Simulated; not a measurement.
# GeOs4: from a guess to a relaxed structure

The task: take a trial cell of GeOs4 to zero force and stress.

Program: an electronic-structure code. Level of theory: DFT PBE, scalar-relativistic, plane waves, PAW. These are calculated values, not measurements.

2 further runs of the same task are left out: 1 that didn't finish, 1 set aside as unsound or not needed.

## Step 1: The starting structure

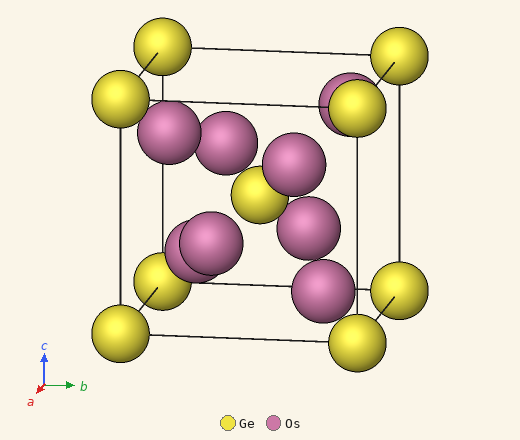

Start, viewed slightly off an axis; germanium yellow, osmium pink. Atoms on the faces are drawn again on the opposite ones. The cell drawn here is the conventional one.

As a file:

```xyz
5
Lattice="-2.9157 2.9157 2.9157 2.9157 -2.9157 2.9157 2.9157 2.9157 -2.9157" Properties=species:S:1:pos:R:3 pbc="T T T"
Ge    0.0000    0.0000    0.0000
Os    1.0193    1.0193    1.0193
Os   -1.8963    1.8963    1.8963
Os    1.8963    1.8963   -1.8963
Os    1.8963   -1.8963    1.8963
```

A structure generator made this guess: species swapped into a database cell of GeF4 (I-43m, No. 217), with Os on the F sites. Its size is a rough estimate.

## Step 2: Probe: one point on a coarse mesh

File input.yaml:

```yaml
crystal:
  lattice:
    - [-2.91566411, 2.91566411, 2.91566411]
    - [2.91566411, -2.91566411, 2.91566411]
    - [2.91566411, 2.91566411, -2.91566411]
  atoms:
    - { symbol: Ge, position: [0.0, 0.0, 0.0] }
    - { symbol: Os, position: [0.34959999, 0.34959999, 0.34959999] }
    - { symbol: Os, position: [0.65040001, 0.0, 0.0] }
    - { symbol: Os, position: [0.0, 0.0, 0.65040001] }
    - { symbol: Os, position: [0.0, 0.65040001, 0.0] }
basis:
  ecutwfc: 420
kpoints:
  mp_grid: { grid: [4, 4, 4] }
hamiltonian:
  xc: pbe
scf:
  occupations: { method: gaussian, width: 0.1 }
  lower_state_search: "off"
output:
  forces: true
  stress: true
  eigenvalues: true
```

The run is started by

```console
$ dft run input.yaml --threads 1 --pin off --max-ram 2560MiB --backend cpu --events-out ev --progress --plain --runs-dir out
```

The log of the run, shortened:

```text
[...]
SCF converged after 8 iterations
Free energy (F): -49794.605090 eV
[...]
E sigma→0 (E₀):  -49794.594495 eV
Entropy (-TS):   -0.021190 eV (-4.238 meV/atom)
Fermi energy:    14.800248 eV
[...]
--- Forces (eV/Å), atoms counted from 1 ---
  atom   1  Ge     0.00000000    -0.00000000    -0.00000000
  atom   2  Os    20.12625759    20.12625759    20.12625759
  atom   3  Os    20.12625759   -20.12625759   -20.12625759
  atom   4  Os   -20.12625759   -20.12625759    20.12625759
  atom   5  Os   -20.12625759    20.12625759   -20.12625759
[...]
--- Stress (GPa, compression-positive) ---
       98.500937       0.000000       0.000000
        0.000000      98.500937      -0.000000
        0.000000      -0.000000      98.500937
  P = ⅓ Tr σ = 98.5009 GPa (985.009 kbar)
--- Band table (eV; the first three rows and the last of 8) ---
[...]
```

It took 2.9 s on 1 thread of Arm Neoverse V2, shared host; peak memory 0.32 GiB.

From the probe: pressure 98.5 GPa, largest force 34.86 eV/Å, gap on this mesh 0.14 eV. A guess like this is first relaxed loosely on the coarse mesh.

## Step 3: Rough relaxation on the coarse mesh

Changes to input.yaml since step 2:

```diff
@@ -24 +24,6 @@
   eigenvalues: true
+relax:
+  adjacent_minimum: "off"
+  f_tol: 0.04
+  max_steps: 70
+  cell: { stress_tol: 0.4 }
```

The run is started by

```console
$ dft run input.yaml --threads 1 --pin off --max-ram 2560MiB --backend cpu --events-out ev --progress --plain --runs-dir out
```

The log of the run:

```text
Warning: RAYON_NUM_THREADS=1 ignored (pool sized by the plan → 1); use --threads N
Engine: dft, aarch64-unknown-linux-gnu
Pseudopotentials: kind: paw
Pseudopotential: Ge, paw, valence charge 14, recommended cutoff 420 eV (normal), Ge.paw
Pseudopotential: Os, paw, valence charge 16, recommended cutoff 420 eV (normal), Os.paw
Functional definition: PBE
  parameter kappa = 0.804
  parameter beta = 0.06672455060314922
  exchange = pbe_x(kappa = kappa, mu = beta*pi^2/3)
  correlation = pbe_c(beta = beta)
Crystal: 5 atoms, lattice volume = 99.145 Å³
Basis set: ecut = 420 eV, 1961 PW (Γ), exchange–correlation on 72×72×72 points (8 copies of the dense FFT grid, shifted against one another)
Bands: 47, of which v1, the nominal top of the filled ones, is band 39 counted from 1 (38 counted from 0)
Symmetry: 24 space group operations
Space group: I-43m (ITA 217), of the structure as read, at distance tolerance 4.6e-5 Å
k-points: 8 of 64 (time reversal used)
Non-local potential: Ge, projectors of the file, l = 0: 2, l = 1: 2, l = 2: 3, l = 3: 1
Non-local potential: Os, projectors of the file, l = 0: 3, l = 1: 2, l = 2: 2, l = 3: 1
PAW form: soft (Blöchl's): semilocal exchange-correlation on the pseudo side does not see the compensation charge
PAW one-centre angular grid: Ge, 590 points (default); XC on 64 Gauss nodes
PAW one-centre angular grid: Os, 590 points (default); XC on 64 Gauss nodes
Initial density: superposition of atomic densities (neutral atoms: chi_scale 0, normalization atom), corrected by the library's trained network
Initial wavefunctions: pseudopotential atomic-orbital guess
Functional: x = pbe(κ = 0.804, μ = 0.2195149727645171), c = pbe(β = 0.06672455060314922)
SCF iter   1: F=—  HF=-49794.631469 eV  |F-HF|=—  |Δ(HF+E_count)|=         —  Δρ=1.28e-2  dr2=1.37e-1  ethr=1.77e-3  ⟨swp⟩=6.0  Hψ=1337  notcnv=0
preconditioner: auto → Resta (q_TF=auto, 2.621 Å⁻¹)  ε∞=19.8  [insulator: Δε(μ)=0.157 eV  Ē_g=5.160 eV  σ=0.100 eV  W_gap=0.72  n_scr=18 (ndim 8)  ℏωp=22.4 eV  f_vac=0.008  D(μ)=3.96/eV (n_scr^D=42)  ε∞_Penn≈19.8]
SCF iter   2: F=—  HF=-49794.606435 eV  |F-HF|=—  |Δ(HF+E_count)|=   2.50e-2  Δρ=6.96e-3  dr2=4.63e-2  ethr=1.76e-4  ⟨swp⟩=2.0  Hψ=480  notcnv=0
SCF iter   3: F=—  HF=-49794.605183 eV  |F-HF|=—  |Δ(HF+E_count)|=   1.25e-3  Δρ=2.41e-3  dr2=2.95e-3  ethr=5.94e-5  ⟨swp⟩=2.0  Hψ=542  notcnv=0  defer=1
SCF iter   4: F=—  HF=-49794.604896 eV  |F-HF|=—  |Δ(HF+E_count)|=   2.88e-4  Δρ=6.16e-4  dr2=2.27e-4  ethr=3.78e-6  ⟨swp⟩=2.0  Hψ=535  notcnv=0  defer=1
SCF iter   5: F=—  HF=-49794.605068 eV  |F-HF|=—  |Δ(HF+E_count)|=   1.72e-4  Δρ=1.81e-4  dr2=2.92e-5  ethr=2.91e-7  ⟨swp⟩=2.0  Hψ=537  notcnv=0  defer=1
SCF iter   6: F=—  HF=-49794.605089 eV  |F-HF|=—  |Δ(HF+E_count)|=   2.11e-5  Δρ=3.97e-5  dr2=1.55e-6  ethr=3.74e-8  ⟨swp⟩=2.0  Hψ=495  notcnv=0  defer=1
SCF iter   7: F=—  HF=-49794.605090 eV  |F-HF|=—  |Δ(HF+E_count)|=   1.62e-6  Δρ=1.09e-5  dr2=1.20e-7  ethr=1.98e-9  ⟨swp⟩=2.0  Hψ=548  notcnv=0  defer=1
SCF iter   8: F=-49794.605090 eV  HF=-49794.605090 eV  |F-HF|=5.68e-10  |Δ(HF+E_count)|=   4.71e-8  Δρ=2.20e-6  dr2=5.10e-9  ethr=1.28e-10  ⟨swp⟩=9.1  Hψ=1345  notcnv=0
SCF 1 converged in 8 iterations: F = -49794.605090 eV  dr2 = 5.10e-9
relax step   1: F+E_penalty+E_count = -49794.60509050 eV  Δ(F+E_penalty+E_count) = +0.000e0 eV  max|allowed force component| = 2.013e1 eV/Å  Δτ_max = 0.0000 Å  P = +98.501 GPa  Ω = 99.145 Å³  (8 SCF iters, dr2 threshold 1.00e-7 eV, accepted)
Crystal: 5 atoms, lattice volume = 103.067 Å³
Basis set: ecut = 420 eV, 1985 PW (Γ), exchange–correlation on 72×72×72 points (8 copies of the dense FFT grid, shifted against one another)
Initial density: handed on by an earlier stage of this run
Initial wavefunctions: those handed on with the density
iter 1 solved again at ethr=1.62e-3 eV; its pass at ethr=3.10e-3 eV (dr2=1.27e0 eV) is discarded
SCF iter   1: F=—  HF=-49813.865893 eV  |F-HF|=—  |Δ(HF+E_count)|=         —  Δρ=2.97e-2  dr2=1.28e0  ethr=1.62e-3  ⟨swp⟩=1.0  Hψ=1591  notcnv=0
preconditioner: auto → Resta (q_TF=auto, 2.604 Å⁻¹)  ε∞=8.6  [insulator: Δε(μ)=0.285 eV  Ē_g=9.027 eV  σ=0.100 eV  W_gap=0.95  n_scr=18 (ndim 8)  ℏωp=24.8 eV  f_vac=0.000  D(μ)=0.29/eV (n_scr^D=0)  ε∞_Penn≈8.6]
SCF iter   2: F=—  HF=-49813.594674 eV  |F-HF|=—  |Δ(HF+E_count)|=   2.71e-1  Δρ=1.52e-2  dr2=2.93e-1  ethr=1.62e-3  ⟨swp⟩=2.1  Hψ=624  notcnv=0
SCF iter   3: F=—  HF=-49813.539228 eV  |F-HF|=—  |Δ(HF+E_count)|=   5.54e-2  Δρ=4.67e-3  dr2=3.90e-2  ethr=3.75e-4  ⟨swp⟩=2.0  Hψ=669  notcnv=0  defer=8
SCF iter   4: F=—  HF=-49813.527398 eV  |F-HF|=—  |Δ(HF+E_count)|=   1.18e-2  Δρ=1.46e-3  dr2=1.98e-3  ethr=5.00e-5  ⟨swp⟩=2.0  Hψ=541  notcnv=0  defer=8
SCF iter   5: F=—  HF=-49813.527010 eV  |F-HF|=—  |Δ(HF+E_count)|=   3.88e-4  Δρ=3.12e-4  dr2=1.24e-4  ethr=2.54e-6  ⟨swp⟩=2.1  Hψ=553  notcnv=0  defer=8
SCF iter   6: F=—  HF=-49813.527030 eV  |F-HF|=—  |Δ(HF+E_count)|=   2.01e-5  Δρ=7.35e-5  dr2=8.20e-6  ethr=1.59e-7  ⟨swp⟩=2.1  Hψ=547  notcnv=0  defer=8
SCF iter   7: F=-49813.527032 eV  HF=-49813.527032 eV  |F-HF|=1.27e-7  |Δ(HF+E_count)|=   1.98e-6  Δρ=1.81e-5  dr2=3.23e-7  ethr=6.41e-10  ⟨swp⟩=8.0  Hψ=1552  notcnv=0
SCF 2 converged in 7 iterations: F = -49813.527032 eV  dr2 = 3.23e-7
relax step   2: F+E_penalty+E_count = -49813.52703236 eV  Δ(F+E_penalty+E_count) = -1.892e1 eV  max|allowed force component| = 7.785e0 eV/Å  Δτ_max = 0.1911 Å  P = +21.969 GPa  Ω = 103.067 Å³  energy of the carried Pulay correction = -2.970e-3 eV  (7 SCF iters, dr2 threshold 5.00e-7 eV, accepted)
Crystal: 5 atoms, lattice volume = 89.699 Å³
Basis set: ecut = 420 eV, 1745 PW (Γ), exchange–correlation on 72×72×72 points (8 copies of the dense FFT grid, shifted against one another)
iter 1 solved again at ethr=2.03e-4 eV; its pass at ethr=3.10e-3 eV (dr2=1.59e-1 eV) is discarded
SCF iter   1: F=—  HF=-49820.017251 eV  |F-HF|=—  |Δ(HF+E_count)|=         —  Δρ=2.36e-2  dr2=1.60e-1  ethr=2.03e-4  ⟨swp⟩=1.4  Hψ=1729  notcnv=0
preconditioner: auto → Kerker (q_TF=auto, 2.665 Å⁻¹)  [metal: Δε(μ)=0.025 eV  Ē_g=9.703 eV  σ=0.100 eV  W_gap=0.14  n_scr=18 (ndim 8)  ℏωp=26.6 eV  f_vac=0.000  D(μ)=12.08/eV (n_scr^D=176)]
SCF iter   2: F=—  HF=-49819.994415 eV  |F-HF|=—  |Δ(HF+E_count)|=   2.28e-2  Δρ=1.32e-2  dr2=5.20e-2  ethr=2.03e-4  ⟨swp⟩=2.0  Hψ=423  notcnv=0
SCF iter   3: F=—  HF=-49819.989939 eV  |F-HF|=—  |Δ(HF+E_count)|=   4.48e-3  Δρ=2.49e-3  dr2=6.45e-3  ethr=6.67e-5  ⟨swp⟩=2.0  Hψ=423  notcnv=0
SCF iter   4: F=—  HF=-49819.987215 eV  |F-HF|=—  |Δ(HF+E_count)|=   2.72e-3  Δρ=7.92e-4  dr2=6.76e-4  ethr=8.27e-6  ⟨swp⟩=2.0  Hψ=525  notcnv=0
SCF iter   5: F=—  HF=-49819.987079 eV  |F-HF|=—  |Δ(HF+E_count)|=   1.36e-4  Δρ=1.63e-4  dr2=1.69e-5  ethr=8.67e-7  ⟨swp⟩=2.0  Hψ=541  notcnv=0
SCF iter   6: F=—  HF=-49819.987105 eV  |F-HF|=—  |Δ(HF+E_count)|=   2.61e-5  Δρ=3.25e-5  dr2=9.75e-7  ethr=2.17e-8  ⟨swp⟩=2.0  Hψ=558  notcnv=0
SCF iter   7: F=-49819.987106 eV  HF=-49819.987106 eV  |F-HF|=2.37e-8  |Δ(HF+E_count)|=   4.69e-7  Δρ=9.45e-6  dr2=9.77e-8  ethr=6.41e-10  ⟨swp⟩=5.1  Hψ=1386  notcnv=0
SCF 3 converged in 7 iterations: F = -49819.987106 eV  dr2 = 9.77e-8
relax step   3: F+E_penalty+E_count = -49819.98710595 eV  Δ(F+E_penalty+E_count) = -6.460e0 eV  max|allowed force component| = 4.774e0 eV/Å  Δτ_max = 0.1943 Å  P = +18.386 GPa  Ω = 89.699 Å³  energy of the carried Pulay correction = +7.659e-3 eV  (7 SCF iters, dr2 threshold 5.00e-7 eV, accepted)
[... 12 lines left out ...]
relax step   4: F+E_penalty+E_count = -49824.25855167 eV  Δ(F+E_penalty+E_count) = -4.271e0 eV  max|allowed force component| = 2.221e0 eV/Å  Δτ_max = 0.2000 Å  P = +6.607 GPa  Ω = 86.168 Å³  energy of the carried Pulay correction = +1.072e-2 eV  (7 SCF iters, dr2 threshold 5.00e-7 eV, accepted)
[... 11 lines left out ...]
relax step   5: F+E_penalty+E_count = -49825.55828663 eV  Δ(F+E_penalty+E_count) = -1.300e0 eV  max|allowed force component| = 8.182e-2 eV/Å  Δτ_max = 0.1800 Å  P = -2.458 GPa  Ω = 87.011 Å³  energy of the carried Pulay correction = +9.982e-3 eV  (7 SCF iters, dr2 threshold 5.00e-7 eV, accepted)
[... 11 lines left out ...]
relax step   6: F+E_penalty+E_count = -49825.56822558 eV  Δ(F+E_penalty+E_count) = -9.939e-3 eV  max|allowed force component| = 8.476e-3 eV/Å  Δτ_max = 0.0064 Å  P = -0.094 GPa  Ω = 86.076 Å³  energy of the carried Pulay correction = +1.081e-2 eV  (6 SCF iters, dr2 threshold 5.00e-7 eV, accepted)
Initial wavefunctions: pseudopotential atomic-orbital guess (no wavefunctions were taken with the density)
iter 1 solved again at ethr=2.35e-7 eV; its pass at ethr=3.10e-3 eV (dr2=1.83e-4 eV) is discarded
SCF iter   1: F=—  HF=-49825.562727 eV  |F-HF|=—  |Δ(HF+E_count)|=         —  Δρ=3.59e-4  dr2=1.65e-5  ethr=2.35e-7  ⟨swp⟩=3.2  Hψ=2099  notcnv=0
preconditioner: auto → Kerker (q_TF=auto, 2.684 Å⁻¹)  [metal: Δε(μ)=0.044 eV  Ē_g=10.003 eV  σ=0.100 eV  W_gap=0.24  n_scr=18 (ndim 8)  ℏωp=27.1 eV  f_vac=0.000  D(μ)=9.63/eV (n_scr^D=134)]
SCF iter   2: F=—  HF=-49825.562724 eV  |F-HF|=—  |Δ(HF+E_count)|=   2.92e-6  Δρ=1.93e-4  dr2=5.23e-6  ethr=2.11e-8  ⟨swp⟩=2.6  Hψ=634  notcnv=0
SCF iter   3: F=—  HF=-49825.562707 eV  |F-HF|=—  |Δ(HF+E_count)|=   1.75e-5  Δρ=2.72e-5  dr2=9.01e-8  ethr=6.71e-9  ⟨swp⟩=2.0  Hψ=586  notcnv=0
SCF iter   4: F=—  HF=-49825.562706 eV  |F-HF|=—  |Δ(HF+E_count)|=   1.25e-7  Δρ=6.46e-6  dr2=2.65e-8  ethr=1.16e-10  ⟨swp⟩=2.0  Hψ=685  notcnv=0
iter 5 did not close the SCF: its close was put off for the readings that it lacked (scf_convergence_deferred on its scf_iter line)
SCF iter   5: F=-49825.562706 eV  HF=-49825.562706 eV  |F-HF|=9.53e-10  |Δ(HF+E_count)|=   5.69e-9  Δρ=1.12e-6  dr2=1.39e-9  ethr=3.40e-11  ⟨swp⟩=2.0  Hψ=496  notcnv=0
SCF iter   6: F=-49825.562706 eV  HF=-49825.562706 eV  |F-HF|=1.46e-11  |Δ(HF+E_count)|=  2.47e-10  Δρ=1.62e-7  dr2=2.19e-11  ethr=1.78e-12  ⟨swp⟩=2.2  Hψ=1288  notcnv=0
SCF 7 converged in 6 iterations: F = -49825.562706 eV  dr2 = 2.19e-11
relax step   7: F+E_penalty+E_count = -49825.56270644 eV  Δ(F+E_penalty+E_count) = +5.519e-3 eV  max|allowed force component| = 8.473e-3 eV/Å  Δτ_max = 0.0000 Å  P = -0.153 GPa  Ω = 86.076 Å³  stress off target by 1.53e-1 GPa  SCF on the basis re-selected at this cell (its energy is not comparable with the rows above)  (6 SCF iters)
basis re-selected at this cell: Δ(F+E_penalty+E_count) = +5.519e-3 eV, ΔP = -0.059 GPa vs the last step (what re-selecting the basis moved, of the pressure what is left beyond the Pulay correction that the steps carried, after the strain that the cell walked since its last selection, with what the two solves' SCF thresholds leave and, on support functions, any second-order correction that the steps lacked; it is no measure of the basis error at this ecutwfc). This SCF's stress stands 1.53e-1 GPa from its target on what of the cell is left free (relax.cell.stress_tol is 4.00e-1 GPa) and its largest allowed force component is 8.47e-3 eV/Å (relax.f_tol is 4.00e-2 eV/Å): within both
SCF converged after 6 iterations
Free energy (F): -49825.562706 eV
Harris-Foulkes:  -49825.562706 eV  (|F-HF|=1.46e-11)
Internal energy: -49825.514541 eV  (E = F + TS)
E sigma→0 (E₀):  -49825.538624 eV
Entropy (-TS):   -0.048165 eV (-9.633 meV/atom)
Fermi energy:    18.174502 eV
--- Per-component energies (eV) ---
  E_band       = -720.749287
  E_kinetic    = 2362.633414
  E_local      = -6895.442241  (includes V_loc(G=0)·N_el)
  E_nonlocal   = 415.213298
  E_hartree    = 2873.300245
  E_xc         = -1138.212347
  E_vxc        = -1195.038711  (∫ρ·V_xc dr)
  E_paw        = -38069.269571  (= ΣΔE_a)
  E_vpaw       = -1154.715546  (= ΣTr[D̂ρ^β])
  E_aug_tail   = 0.000057  (compensation charges beyond the density's cutoff)
  E_ewald      = -9373.737396
  E_smearing   = -0.048165  (= −TS)
  E_closure    = -0.000000  (closes the sum)
  Σ components = -49825.562706   (vs F -49825.562706, Δ=0.00e0)
--- Forces (eV/Å), atoms counted from 1 ---
  atom   1  Ge     0.00000000     0.00000000    -0.00000000
  atom   2  Os     0.00847297     0.00847297     0.00847297
  atom   3  Os     0.00847297    -0.00847297    -0.00847297
  atom   4  Os    -0.00847297    -0.00847297     0.00847297
  atom   5  Os    -0.00847297     0.00847297    -0.00847297
  max |Σ_I F_I| component: 3.47e-18 eV/Å
--- Stress (GPa, compression-positive) ---
       -0.153129      -0.000000      -0.000000
        0.000000      -0.153129      -0.000000
       -0.000000      -0.000000      -0.153129
  P = ⅓ Tr σ = -0.1531 GPa (-1.531 kbar)
--- Band table (eV; the first three rows and the last of 8) ---
  k-point 0: bands = ["-67.7211", "-67.6747", "-67.6747", "-67.6747", "-27.4503", "-27.4503", "-27.4503", "-27.2746", "-27.2746", "-27.2746", "-27.0121", "-26.9377", "-26.9377", "-26.9377", "-26.8194", "-26.8194", "-6.2412", "-6.2412", "-6.2412", "-6.1526", "-6.1526", "5.6564", "11.9827", "13.0914", "13.0914", "13.8191", "13.8191", "14.2264", "14.2264", "14.2264", "16.6071", "16.6071", "16.6071", "17.2240", "17.2240", "17.2240", "17.8501", "17.8501", "17.8501", "19.4449", "19.4449", "19.4449", "21.1893", "21.1893", "21.1893", "21.9504", "21.9504"]
  k-point 1: bands = ["-67.7143", "-67.6815", "-67.6748", "-67.6747", "-27.4349", "-27.4303", "-27.3826", "-27.2458", "-27.2433", "-27.2081", "-27.0687", "-26.9959", "-26.9918", "-26.9246", "-26.8861", "-26.8451", "-6.2395", "-6.2275", "-6.2139", "-6.1497", "-6.1496", "6.2700", "12.2737", "13.0591", "13.3039", "13.5465", "13.6699", "14.2167", "14.3241", "14.8022", "15.2872", "15.8509", "15.9332", "16.9226", "17.5903", "17.7182", "17.7238", "17.8556", "18.5801", "18.7063", "18.8614", "19.0724", "19.3178", "19.9453", "20.8354", "21.7212", "22.9903"]
  k-point 2: bands = ["-67.6979", "-67.6978", "-67.6748", "-67.6748", "-27.4216", "-27.4134", "-27.2230", "-27.2196", "-27.1765", "-27.1690", "-27.0925", "-27.0857", "-27.0504", "-27.0442", "-26.8902", "-26.8898", "-6.2379", "-6.2140", "-6.1864", "-6.1466", "-6.1466", "7.1778", "11.0138", "12.8292", "13.5869", "13.8979", "14.3717", "14.3720", "14.9075", "15.3593", "15.5397", "16.0374", "16.1015", "16.4797", "16.5455", "16.6583", "16.8533", "17.3519", "17.8203", "18.0202", "18.3472", "18.4924", "18.6883", "20.0642", "20.7527", "22.5480", "23.1698"]
  k-point 7: bands = ["-67.6977", "-67.6977", "-67.6977", "-67.6520", "-27.5709", "-27.3346", "-27.3346", "-27.3346", "-27.3236", "-27.3236", "-26.9597", "-26.9597", "-26.9597", "-26.8545", "-26.8545", "-26.8545", "-6.1840", "-6.1840", "-6.1840", "-6.1413", "-6.1413", "9.1211", "10.6694", "10.6694", "10.6694", "14.1189", "14.1189", "14.1189", "14.1696", "14.1696", "14.1696", "16.6469", "16.6469", "16.6469", "17.3458", "17.3458", "17.4450", "17.4450", "17.4450", "19.0322", "19.8440", "19.8440", "21.3510", "21.3510", "22.5129", "22.5129", "22.5129"]
--- Relaxed structure (6 steps of the walk, 6 accepted, 1 SCFs on fresh bases) ---
  F+E_penalty+E_count = -49825.56270644 eV   max|allowed force component| = 8.473e-3 eV/Å   (the final SCF, on the basis selected at the relaxed cell)
  cell:  # Å, volume = 86.0760 Å³
    - [-2.781468086250205, 2.781468086250205, 2.781468086250205]
    - [2.781468086250205, -2.781468086250205, 2.781468086250205]
    - [2.781468086250205, 2.781468086250205, -2.781468086250205]
  atoms:
    - { symbol: Ge, position: [4.759734758272422e-19, -2.3798673791362187e-18, -9.519469516544893e-19] }
    - { symbol: Os, position: [0.4998837957254512, 0.4998837957254512, 0.4998837957254512] }
    - { symbol: Os, position: [0.5001162042745488, 0.0, 0.0] }
    - { symbol: Os, position: [0.0, 0.0, 0.5001162042745488] }
    - { symbol: Os, position: [0.0, 0.5001162042745488, 0.0] }
```

Run time: 23 s. Hardware: 1 thread of Arm Neoverse V2, shared host; peak memory 0.34 GiB.

Step by step:

| step | E - E(step 1) (eV/cell) | largest force component (eV/Å) | pressure (GPa) | volume (Å³) |
| --- | --- | --- | --- | --- |
| 1 | 0.0000 | 20.1263 | 98.50 | 99.15 |
| 2 | -18.9219 | 7.7851 | 21.97 | 103.07 |
| 3 | -25.3820 | 4.7741 | 18.39 | 89.70 |
| 4 | -29.6535 | 2.2214 | 6.61 | 86.17 |
| 5 | -30.9532 | 0.0818 | -2.46 | 87.01 |
| 6 | -30.9631 | 0.0085 | -0.09 | 86.08 |
| 7 | -30.9576 | 0.0085 | -0.15 | 86.08 |

Step 1 is the start. Step 7 repeats the geometry before it on a plane-wave basis chosen anew for that cell, so its energy need not be comparable with the rows above.

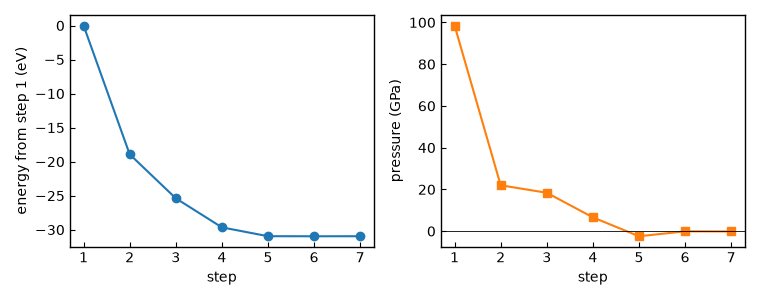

Energy and pressure along the relaxation.

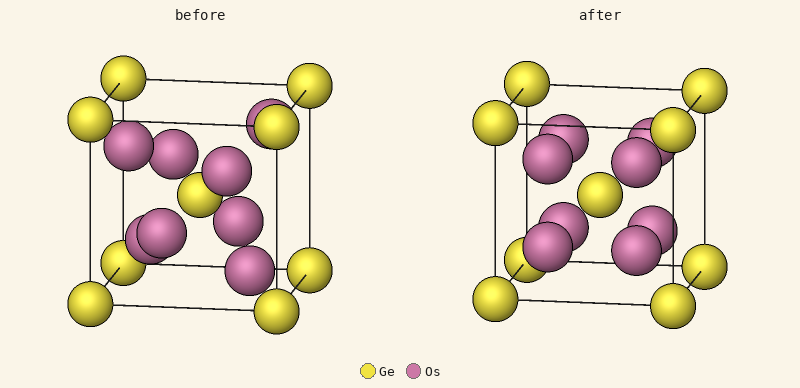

The structure before (left) and after (right) the relaxation, drawn at the same scale.

Lengths and angles in the start's conventional setting:

|  | before | after | change |
| --- | --- | --- | --- |
| a (Å) | 5.831 | 5.563 | -4.6 % |
| b (Å) | 5.831 | 5.563 | -4.6 % |
| c (Å) | 5.831 | 5.563 | -4.6 % |
| volume (Å³/atom) | 19.83 | 17.22 | -13.2 % |
| shortest distance (Å) | 1.766 | 2.408 | +36.4 % |
| space group (0.01 Å) | I-43m | Im-3m | changed |

Forces and stress were held to the start's 24 operations: a distortion of lower symmetry was not tested.

(Part 1 of 2 ends here.)
